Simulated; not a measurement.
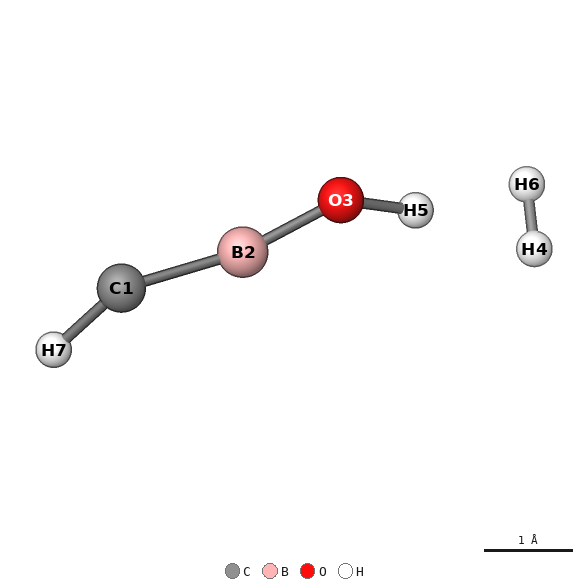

Atoms carry their numbers in the input. The species has charge +1 and is a spin singlet. Computed geometry: PBE-D4/def2-SVP optimisation. No frequency run is at hand to confirm it as a minimum.

List the bonds and their lengths.

```json
{"bond": "C1–B2", "length (Å)": "1.464"}
{"bond": "C1–H7", "length (Å)": "1.105"}
{"bond": "B2–O3", "length (Å)": "1.271"}
{"bond": "O3–H5", "length (Å)": "1.015"}
{"bond": "H4–H6", "length (Å)": "0.777"}
```

The calculation behind this (7 atoms in its input) took 42 s on 2 threads of Intel Xeon. The host was shared, so the time is rough. The program was a development build.
